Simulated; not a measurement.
# Run report: C$_{3}$H$_{11}$Al, molecular dynamics (part 1 of 4)

The run: molecular dynamics of C$_{3}$H$_{11}$Al. Method and program: RKS PBE0-D4/def2-SVP.

It belongs to a series of runs on one base structure; here: dynamics from the highest image of the converged band. Figures and captions count atoms from 1; the log counts them from 0 in places.

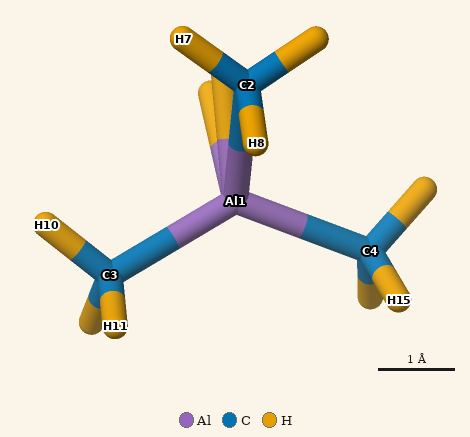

Fig. 1: The starting structure (stick view, seen at a tilt; atoms are numbered from 1 in the order of the input). Sticks mark near contacts. Bond lengths as drawn: Al–C 1.95 to 2.15 Å, Al–H 1.67 to 1.76 Å and C–H 1.10 to 1.11 Å.

Summary

- outcome: finished
- mean temperature over the second half: 605 K
- trajectory: 200 steps, 100 fs
- ensemble: nve
- temperature in the input: 100.0 K
- time step: 0.5 fs
- potential energy (last step): −9875.4673 eV
- mean-field energy (last step): −9875.2955 eV
- largest force (length of the vector) (last step): 3.384 eV/Å
- hardware: 2 threads of Arm Neoverse V2, 24 GiB of memory available, shared host
- wall time: 7.2 min (CPU time 14 min)
- peak memory: 0.26 GiB

Remarks

So short a trajectory is not equilibrated.

The input
```yaml
crystal:
  periodic: [false, false, false]
  atoms:
    - { symbol: Al, position_ang: [-0.131671, -0.219984, -0.28839] }
    - { symbol: C, position_ang: [0.364487, 1.648466, 0.645043] }
    - { symbol: C, position_ang: [-1.751029, -0.953178, 0.523693] }
    - { symbol: C, position_ang: [1.515734, -1.135362, -0.805735] }
    - { symbol: H, position_ang: [-0.217081, 1.395458, -0.70414] }
    - { symbol: H, position_ang: [-0.593377, 0.906152, -1.561814] }
    - { symbol: H, position_ang: [-0.395266, 2.398909, 0.912053] }
    - { symbol: H, position_ang: [0.599865, 1.108119, 1.581636] }
    - { symbol: H, position_ang: [1.287344, 2.158741, 0.331039] }
    - { symbol: H, position_ang: [-2.531018, -0.184687, 0.647904] }
    - { symbol: H, position_ang: [-1.539784, -1.371426, 1.52276] }
    - { symbol: H, position_ang: [-2.183057, -1.767583, -0.080427] }
    - { symbol: H, position_ang: [2.227477, -0.451981, -1.296094] }
    - { symbol: H, position_ang: [1.322846, -1.96762, -1.502017] }
    - { symbol: H, position_ang: [2.02453, -1.564021, 0.07449] }
basis:
  gaussian: { orbitals: def2-SVP }
hamiltonian:
  xc: pbe0
  dispersion: d4
md:
  timestep: 0.5
  n_steps: 200
  ensemble: nve
  temperature: 100.0
  initial_velocities: maxwell_boltzmann
  seed: 5082
```

Launched with:
```bash
dft run input.yaml --threads 2 --pin off --max-ram 3072MiB --backend cpu --events-out ev --progress --plain --runs-dir out
```

What the program printed
```
Engine: dft, aarch64-unknown-linux-gnu
Functional definition: PBE0
  parameter a = 0.25
  parameter kappa = 0.804
  parameter beta = 0.06672455060314922
  exchange = (1 - a)*pbe_x(kappa = kappa, mu = beta*pi^2/3) + a*exact_x
  correlation = pbe_c(beta = beta)
1262 factors; integrals over basis functions are off by at most 2.8e-4 eV
mean field evaluation 1: about -9862.5238 eV, gradient 7.0e1 eV
mean field evaluation 2: about -9858.2287 eV, gradient 7.6e1 eV
mean field evaluation 4: about -9874.4528 eV, gradient 2.4e0 eV
mean field evaluation 8: about -9874.4839 eV, gradient 7.4e-2 eV
mean field evaluation 16: about -9874.4839 eV, gradient 3.9e-5 eV
mean field -9874.48392407 eV, -362.8805910442 hartree, gradient 3.9e-5 eV, S^2 0.000000; 0 other end points of the search recorded, 0 dependent functions left out
the calculation of the forces begins
reference -9874.48395560 eV, -362.8805922026 hartree; 21, 21 occupied and 94, 94 virtual orbitals, 1262 factors
md step     0: t =     0.00 fs  T =   100.0 K  F+E_penalty+E_count = -9874.69971645 eV  E_kin = 0.168038 eV  conserved = -9874.53167845 eV  (24 SCF iters)
these checks for a lower state are left out or cut short: starts, cluster_reference, orbital_swaps, neighbouring_geometries, increment
1262 factors; integrals over basis functions are off by at most 2.9e-4 eV
mean field -9874.47806381 eV, -362.8803756833 hartree, gradient 5.9e-5 eV, S^2 0.000000; 0 other end points of the search recorded, 0 dependent functions left out
the calculation of the forces begins
reference -9874.47809535 eV, -362.8803768426 hartree; 21, 21 occupied and 94, 94 virtual orbitals, 1262 factors
md step     1: t =     0.50 fs  T =    96.6 K  F+E_penalty+E_count = -9874.69387166 eV  E_kin = 0.162327 eV  conserved = -9874.53154474 eV  (24 SCF iters)
[... from here on the SCF iterations and repeated set-up lines of each step are left out, up to the last step ...]
md step     2: t =     1.00 fs  T =    87.4 K  F+E_penalty+E_count = -9874.67812655 eV  E_kin = 0.146859 eV  conserved = -9874.53126707 eV  (24 SCF iters)
md step     3: t =     1.50 fs  T =    74.9 K  F+E_penalty+E_count = -9874.65672987 eV  E_kin = 0.125792 eV  conserved = -9874.53093764 eV  (22 SCF iters)
md step     4: t =     2.00 fs  T =    62.0 K  F+E_penalty+E_count = -9874.63480839 eV  E_kin = 0.104162 eV  conserved = -9874.53064640 eV  (22 SCF iters)
md step     5: t =     2.50 fs  T =    51.5 K  F+E_penalty+E_count = -9874.61693654 eV  E_kin = 0.086475 eV  conserved = -9874.53046115 eV  (22 SCF iters)
md step     6: t =     3.00 fs  T =    45.0 K  F+E_penalty+E_count = -9874.60604158 eV  E_kin = 0.075624 eV  conserved = -9874.53041793 eV  (21 SCF iters)
md step     7: t =     3.50 fs  T =    43.0 K  F+E_penalty+E_count = -9874.60281445 eV  E_kin = 0.072296 eV  conserved = -9874.53051835 eV  (21 SCF iters)
md step     8: t =     4.00 fs  T =    44.6 K  F+E_penalty+E_count = -9874.60568190 eV  E_kin = 0.074951 eV  conserved = -9874.53073062 eV  (22 SCF iters)
md step     9: t =     4.50 fs  T =    47.8 K  F+E_penalty+E_count = -9874.61132450 eV  E_kin = 0.080331 eV  conserved = -9874.53099363 eV  (22 SCF iters)
md step    10: t =     5.00 fs  T =    50.3 K  F+E_penalty+E_count = -9874.61566681 eV  E_kin = 0.084441 eV  conserved = -9874.53122555 eV  (22 SCF iters)
md step    11: t =     5.50 fs  T =    49.9 K  F+E_penalty+E_count = -9874.61518248 eV  E_kin = 0.083841 eV  conserved = -9874.53134127 eV  (22 SCF iters)
md step    12: t =     6.00 fs  T =    45.8 K  F+E_penalty+E_count = -9874.60822133 eV  E_kin = 0.076941 eV  conserved = -9874.53128020 eV  (22 SCF iters)
md step    13: t =     6.50 fs  T =    38.6 K  F+E_penalty+E_count = -9874.59591296 eV  E_kin = 0.064873 eV  conserved = -9874.53103982 eV  (22 SCF iters)
md step    14: t =     7.00 fs  T =    30.6 K  F+E_penalty+E_count = -9874.58214462 eV  E_kin = 0.051448 eV  conserved = -9874.53069641 eV  (22 SCF iters)
md step    15: t =     7.50 fs  T =    25.0 K  F+E_penalty+E_count = -9874.57233034 eV  E_kin = 0.041941 eV  conserved = -9874.53038980 eV  (22 SCF iters)
md step    16: t =     8.00 fs  T =    24.4 K  F+E_penalty+E_count = -9874.57124271 eV  E_kin = 0.040979 eV  conserved = -9874.53026368 eV  (21 SCF iters)
md step    17: t =     8.50 fs  T =    30.0 K  F+E_penalty+E_count = -9874.58082421 eV  E_kin = 0.050436 eV  conserved = -9874.53038853 eV  (21 SCF iters)
md step    18: t =     9.00 fs  T =    40.7 K  F+E_penalty+E_count = -9874.59912474 eV  E_kin = 0.068406 eV  conserved = -9874.53071905 eV  (22 SCF iters)
md step    19: t =     9.50 fs  T =    53.5 K  F+E_penalty+E_count = -9874.62099194 eV  E_kin = 0.089874 eV  conserved = -9874.53111830 eV  (22 SCF iters)
md step    20: t =    10.00 fs  T =    64.7 K  F+E_penalty+E_count = -9874.64015565 eV  E_kin = 0.108724 eV  conserved = -9874.53143128 eV  (21 SCF iters)
md step    21: t =    10.50 fs  T =    71.4 K  F+E_penalty+E_count = -9874.65161592 eV  E_kin = 0.120059 eV  conserved = -9874.53155648 eV  (25 SCF iters)
md step    22: t =    11.00 fs  T =    72.5 K  F+E_penalty+E_count = -9874.65325048 eV  E_kin = 0.121774 eV  conserved = -9874.53147623 eV  (24 SCF iters)
md step    23: t =    11.50 fs  T =    68.4 K  F+E_penalty+E_count = -9874.64614711 eV  E_kin = 0.114903 eV  conserved = -9874.53124388 eV  (24 SCF iters)
md step    24: t =    12.00 fs  T =    61.2 K  F+E_penalty+E_count = -9874.63382225 eV  E_kin = 0.102874 eV  conserved = -9874.53094853 eV  (21 SCF iters)
md step    25: t =    12.50 fs  T =    53.7 K  F+E_penalty+E_count = -9874.62084842 eV  E_kin = 0.090168 eV  conserved = -9874.53068007 eV  (21 SCF iters)
md step    26: t =    13.00 fs  T =    48.2 K  F+E_penalty+E_count = -9874.61143276 eV  E_kin = 0.080927 eV  conserved = -9874.53050617 eV  (22 SCF iters)
md step    27: t =    13.50 fs  T =    46.3 K  F+E_penalty+E_count = -9874.60832383 eV  E_kin = 0.077861 eV  conserved = -9874.53046259 eV  (22 SCF iters)
md step    28: t =    14.00 fs  T =    48.6 K  F+E_penalty+E_count = -9874.61222441 eV  E_kin = 0.081673 eV  conserved = -9874.53055108 eV  (22 SCF iters)
md step    29: t =    14.50 fs  T =    54.2 K  F+E_penalty+E_count = -9874.62174890 eV  E_kin = 0.091005 eV  conserved = -9874.53074360 eV  (22 SCF iters)
md step    30: t =    15.00 fs  T =    61.2 K  F+E_penalty+E_count = -9874.63387920 eV  E_kin = 0.102893 eV  conserved = -9874.53098605 eV  (22 SCF iters)
md step    31: t =    15.50 fs  T =    67.6 K  F+E_penalty+E_count = -9874.64484347 eV  E_kin = 0.113638 eV  conserved = -9874.53120535 eV  (24 SCF iters)
md step    32: t =    16.00 fs  T =    71.4 K  F+E_penalty+E_count = -9874.65129245 eV  E_kin = 0.119971 eV  conserved = -9874.53132153 eV  (25 SCF iters)
md step    33: t =    16.50 fs  T =    71.6 K  F+E_penalty+E_count = -9874.65155555 eV  E_kin = 0.120285 eV  conserved = -9874.53127079 eV  (24 SCF iters)
md step    34: t =    17.00 fs  T =    68.8 K  F+E_penalty+E_count = -9874.64661037 eV  E_kin = 0.115575 eV  conserved = -9874.53103524 eV  (24 SCF iters)
md step    35: t =    17.50 fs  T =    65.2 K  F+E_penalty+E_count = -9874.64030216 eV  E_kin = 0.109634 eV  conserved = -9874.53066864 eV  (24 SCF iters)
md step    36: t =    18.00 fs  T =    64.4 K  F+E_penalty+E_count = -9874.63845653 eV  E_kin = 0.108163 eV  conserved = -9874.53029361 eV  (24 SCF iters)
md step    37: t =    18.50 fs  T =    69.6 K  F+E_penalty+E_count = -9874.64696757 eV  E_kin = 0.116911 eV  conserved = -9874.53005612 eV  (24 SCF iters)
md step    38: t =    19.00 fs  T =    83.0 K  F+E_penalty+E_count = -9874.66956873 eV  E_kin = 0.139515 eV  conserved = -9874.53005412 eV  (24 SCF iters)
md step    39: t =    19.50 fs  T =   104.8 K  F+E_penalty+E_count = -9874.70635981 eV  E_kin = 0.176075 eV  conserved = -9874.53028471 eV  (24 SCF iters)
md step    40: t =    20.00 fs  T =   132.8 K  F+E_penalty+E_count = -9874.75386560 eV  E_kin = 0.223214 eV  conserved = -9874.53065116 eV  (24 SCF iters)
md step    41: t =    20.50 fs  T =   164.0 K  F+E_penalty+E_count = -9874.80652453 eV  E_kin = 0.275499 eV  conserved = -9874.53102567 eV  (24 SCF iters)
md step    42: t =    21.00 fs  T =   194.8 K  F+E_penalty+E_count = -9874.85868172 eV  E_kin = 0.327359 eV  conserved = -9874.53132285 eV  (23 SCF iters)
md step    43: t =    21.50 fs  T =   222.8 K  F+E_penalty+E_count = -9874.90598861 eV  E_kin = 0.374452 eV  conserved = -9874.53153622 eV  (25 SCF iters)
md step    44: t =    22.00 fs  T =   246.3 K  F+E_penalty+E_count = -9874.94564248 eV  E_kin = 0.413924 eV  conserved = -9874.53171833 eV  (23 SCF iters)
md step    45: t =    22.50 fs  T =   264.1 K  F+E_penalty+E_count = -9874.97572551 eV  E_kin = 0.443806 eV  conserved = -9874.53191963 eV  (23 SCF iters)
md step    46: t =    23.00 fs  T =   275.2 K  F+E_penalty+E_count = -9874.99454920 eV  E_kin = 0.462438 eV  conserved = -9874.53211147 eV  (23 SCF iters)
md step    47: t =    23.50 fs  T =   279.1 K  F+E_penalty+E_count = -9875.00110038 eV  E_kin = 0.468955 eV  conserved = -9874.53214523 eV  (23 SCF iters)
md step    48: t =    24.00 fs  T =   276.9 K  F+E_penalty+E_count = -9874.99710685 eV  E_kin = 0.465289 eV  conserved = -9874.53181761 eV  (24 SCF iters)
md step    49: t =    24.50 fs  T =   272.9 K  F+E_penalty+E_count = -9874.98966416 eV  E_kin = 0.458588 eV  conserved = -9874.53107652 eV  (24 SCF iters)
md step    50: t =    25.00 fs  T =   274.5 K  F+E_penalty+E_count = -9874.99146088 eV  E_kin = 0.461226 eV  conserved = -9874.53023491 eV  (24 SCF iters)
md step    51: t =    25.50 fs  T =   289.2 K  F+E_penalty+E_count = -9875.01579100 eV  E_kin = 0.485901 eV  conserved = -9874.52989015 eV  (24 SCF iters)
md step    52: t =    26.00 fs  T =   319.8 K  F+E_penalty+E_count = -9875.06786781 eV  E_kin = 0.537436 eV  conserved = -9874.53043230 eV  (24 SCF iters)
md step    53: t =    26.50 fs  T =   361.7 K  F+E_penalty+E_count = -9875.13939953 eV  E_kin = 0.607782 eV  conserved = -9874.53161713 eV  (24 SCF iters, 3 dispersion substeps)
md step    54: t =    27.00 fs  T =   404.4 K  F+E_penalty+E_count = -9875.21223478 eV  E_kin = 0.679485 eV  conserved = -9874.53274936 eV  (24 SCF iters, 3 dispersion substeps)
md step    55: t =    27.50 fs  T =   437.6 K  F+E_penalty+E_count = -9875.26853018 eV  E_kin = 0.735268 eV  conserved = -9874.53326266 eV  (24 SCF iters, 3 dispersion substeps)
md step    56: t =    28.00 fs  T =   456.0 K  F+E_penalty+E_count = -9875.29932746 eV  E_kin = 0.766270 eV  conserved = -9874.53305751 eV  (24 SCF iters, 3 dispersion substeps)
md step    57: t =    28.50 fs  T =   460.6 K  F+E_penalty+E_count = -9875.30646276 eV  E_kin = 0.774054 eV  conserved = -9874.53240872 eV  (24 SCF iters, 3 dispersion substeps)
md step    58: t =    29.00 fs  T =   456.5 K  F+E_penalty+E_count = -9875.29880413 eV  E_kin = 0.767112 eV  conserved = -9874.53169254 eV  (24 SCF iters, 3 dispersion substeps)
md step    59: t =    29.50 fs  T =   449.6 K  F+E_penalty+E_count = -9875.28669318 eV  E_kin = 0.755517 eV  conserved = -9874.53117623 eV  (24 SCF iters, 3 dispersion substeps)
md step    60: t =    30.00 fs  T =   444.5 K  F+E_penalty+E_count = -9875.27781878 eV  E_kin = 0.746879 eV  conserved = -9874.53093966 eV  (24 SCF iters, 3 dispersion substeps)
md step    61: t =    30.50 fs  T =   443.3 K  F+E_penalty+E_count = -9875.27583545 eV  E_kin = 0.744927 eV  conserved = -9874.53090883 eV  (24 SCF iters, 3 dispersion substeps)
md step    62: t =    31.00 fs  T =   446.6 K  F+E_penalty+E_count = -9875.28132327 eV  E_kin = 0.750375 eV  conserved = -9874.53094802 eV  (24 SCF iters, 3 dispersion substeps)
md step    63: t =    31.50 fs  T =   453.9 K  F+E_penalty+E_count = -9875.29374412 eV  E_kin = 0.762791 eV  conserved = -9874.53095308 eV  (24 SCF iters, 3 dispersion substeps)
md step    64: t =    32.00 fs  T =   465.4 K  F+E_penalty+E_count = -9875.31299755 eV  E_kin = 0.782096 eV  conserved = -9874.53090142 eV  (25 SCF iters, 3 dispersion substeps)
md step    65: t =    32.50 fs  T =   481.4 K  F+E_penalty+E_count = -9875.33978887 eV  E_kin = 0.808938 eV  conserved = -9874.53085092 eV  (23 SCF iters, 3 dispersion substeps)
md step    66: t =    33.00 fs  T =   502.2 K  F+E_penalty+E_count = -9875.37479258 eV  E_kin = 0.843888 eV  conserved = -9874.53090479 eV  (23 SCF iters, 3 dispersion substeps)
md step    67: t =    33.50 fs  T =   527.2 K  F+E_penalty+E_count = -9875.41714068 eV  E_kin = 0.885980 eV  conserved = -9874.53116068 eV  (23 SCF iters, 3 dispersion substeps)
md step    68: t =    34.00 fs  T =   554.3 K  F+E_penalty+E_count = -9875.46301237 eV  E_kin = 0.931354 eV  conserved = -9874.53165863 eV  (23 SCF iters, 3 dispersion substeps)
md step    69: t =    34.50 fs  T =   578.9 K  F+E_penalty+E_count = -9875.50515066 eV  E_kin = 0.972824 eV  conserved = -9874.53232696 eV  (24 SCF iters, 3 dispersion substeps)
md step    70: t =    35.00 fs  T =   595.8 K  F+E_penalty+E_count = -9875.53411172 eV  E_kin = 1.001170 eV  conserved = -9874.53294140 eV  (24 SCF iters, 3 dispersion substeps)
md step    71: t =    35.50 fs  T =   600.2 K  F+E_penalty+E_count = -9875.54177134 eV  E_kin = 1.008623 eV  conserved = -9874.53314837 eV  (24 SCF iters, 3 dispersion substeps)
md step    72: t =    36.00 fs  T =   591.5 K  F+E_penalty+E_count = -9875.52652412 eV  E_kin = 0.993879 eV  conserved = -9874.53264519 eV  (24 SCF iters, 3 dispersion substeps)
md step    73: t =    36.50 fs  T =   574.8 K  F+E_penalty+E_count = -9875.49734177 eV  E_kin = 0.965831 eV  conserved = -9874.53151044 eV  (24 SCF iters, 3 dispersion substeps)
md step    74: t =    37.00 fs  T =   560.4 K  F+E_penalty+E_count = -9875.47200082 eV  E_kin = 0.941608 eV  conserved = -9874.53039296 eV  (24 SCF iters, 3 dispersion substeps)
md step    75: t =    37.50 fs  T =   557.7 K  F+E_penalty+E_count = -9875.46730606 eV  E_kin = 0.937186 eV  conserved = -9874.53012016 eV  (24 SCF iters, 3 dispersion substeps)
md step    76: t =    38.00 fs  T =   569.1 K  F+E_penalty+E_count = -9875.48727073 eV  E_kin = 0.956366 eV  conserved = -9874.53090437 eV  (24 SCF iters, 3 dispersion substeps)
md step    77: t =    38.50 fs  T =   588.0 K  F+E_penalty+E_count = -9875.52017226 eV  E_kin = 0.988063 eV  conserved = -9874.53210955 eV  (24 SCF iters, 3 dispersion substeps)
md step    78: t =    39.00 fs  T =   603.8 K  F+E_penalty+E_count = -9875.54757778 eV  E_kin = 1.014661 eV  conserved = -9874.53291688 eV  (24 SCF iters, 3 dispersion substeps)
md step    79: t =    39.50 fs  T =   609.0 K  F+E_penalty+E_count = -9875.55629576 eV  E_kin = 1.023284 eV  conserved = -9874.53301184 eV  (24 SCF iters, 3 dispersion substeps)
md step    80: t =    40.00 fs  T =   601.6 K  F+E_penalty+E_count = -9875.54350639 eV  E_kin = 1.010900 eV  conserved = -9874.53260621 eV  (24 SCF iters, 3 dispersion substeps)
md step    81: t =    40.50 fs  T =   584.5 K  F+E_penalty+E_count = -9875.51421544 eV  E_kin = 0.982159 eV  conserved = -9874.53205693 eV  (24 SCF iters, 3 dispersion substeps)
md step    82: t =    41.00 fs  T =   562.1 K  F+E_penalty+E_count = -9875.47617347 eV  E_kin = 0.944594 eV  conserved = -9874.53157995 eV  (24 SCF iters, 3 dispersion substeps)
md step    83: t =    41.50 fs  T =   538.8 K  F+E_penalty+E_count = -9875.43652493 eV  E_kin = 0.905314 eV  conserved = -9874.53121107 eV  (24 SCF iters, 3 dispersion substeps)
md step    84: t =    42.00 fs  T =   517.8 K  F+E_penalty+E_count = -9875.40102087 eV  E_kin = 0.870117 eV  conserved = -9874.53090413 eV  (24 SCF iters, 3 dispersion substeps)
md step    85: t =    42.50 fs  T =   502.2 K  F+E_penalty+E_count = -9875.37451180 eV  E_kin = 0.843882 eV  conserved = -9874.53063010 eV  (25 SCF iters, 3 dispersion substeps)
md step    86: t =    43.00 fs  T =   494.4 K  F+E_penalty+E_count = -9875.36127695 eV  E_kin = 0.830858 eV  conserved = -9874.53041872 eV  (24 SCF iters, 3 dispersion substeps)
md step    87: t =    43.50 fs  T =   496.4 K  F+E_penalty+E_count = -9875.36453604 eV  E_kin = 0.834188 eV  conserved = -9874.53034781 eV  (24 SCF iters, 3 dispersion substeps)
md step    88: t =    44.00 fs  T =   508.7 K  F+E_penalty+E_count = -9875.38527148 eV  E_kin = 0.854764 eV  conserved = -9874.53050725 eV  (24 SCF iters, 3 dispersion substeps)
md step    89: t =    44.50 fs  T =   529.6 K  F+E_penalty+E_count = -9875.42090728 eV  E_kin = 0.889952 eV  conserved = -9874.53095534 eV  (24 SCF iters, 3 dispersion substeps)
md step    90: t =    45.00 fs  T =   555.2 K  F+E_penalty+E_count = -9875.46453876 eV  E_kin = 0.932869 eV  conserved = -9874.53166934 eV  (24 SCF iters, 3 dispersion substeps)
md step    91: t =    45.50 fs  T =   579.0 K  F+E_penalty+E_count = -9875.50548035 eV  E_kin = 0.972987 eV  conserved = -9874.53249296 eV  (24 SCF iters, 3 dispersion substeps)
md step    92: t =    46.00 fs  T =   594.4 K  F+E_penalty+E_count = -9875.53188271 eV  E_kin = 0.998774 eV  conserved = -9874.53310879 eV  (24 SCF iters, 3 dispersion substeps)
md step    93: t =    46.50 fs  T =   596.6 K  F+E_penalty+E_count = -9875.53565395 eV  E_kin = 1.002534 eV  conserved = -9874.53312023 eV  (24 SCF iters, 3 dispersion substeps)
md step    94: t =    47.00 fs  T =   586.7 K  F+E_penalty+E_count = -9875.51820116 eV  E_kin = 0.985876 eV  conserved = -9874.53232485 eV  (24 SCF iters, 3 dispersion substeps)
md step    95: t =    47.50 fs  T =   572.4 K  F+E_penalty+E_count = -9875.49285471 eV  E_kin = 0.961795 eV  conserved = -9874.53105938 eV  (24 SCF iters, 3 dispersion substeps)
md step    96: t =    48.00 fs  T =   564.8 K  F+E_penalty+E_count = -9875.47930905 eV  E_kin = 0.949141 eV  conserved = -9874.53016817 eV  (24 SCF iters, 3 dispersion substeps)
md step    97: t =    48.50 fs  T =   571.8 K  F+E_penalty+E_count = -9875.49115585 eV  E_kin = 0.960843 eV  conserved = -9874.53031317 eV  (24 SCF iters, 3 dispersion substeps)
md step    98: t =    49.00 fs  T =   592.2 K  F+E_penalty+E_count = -9875.52640486 eV  E_kin = 0.995110 eV  conserved = -9874.53129447 eV  (24 SCF iters, 3 dispersion substeps)
md step    99: t =    49.50 fs  T =   617.7 K  F+E_penalty+E_count = -9875.57023109 eV  E_kin = 1.037927 eV  conserved = -9874.53230428 eV  (24 SCF iters, 3 dispersion substeps)
md step   100: t =    50.00 fs  T =   639.0 K  F+E_penalty+E_count = -9875.60652139 eV  E_kin = 1.073759 eV  conserved = -9874.53276204 eV  (24 SCF iters, 3 dispersion substeps)
```
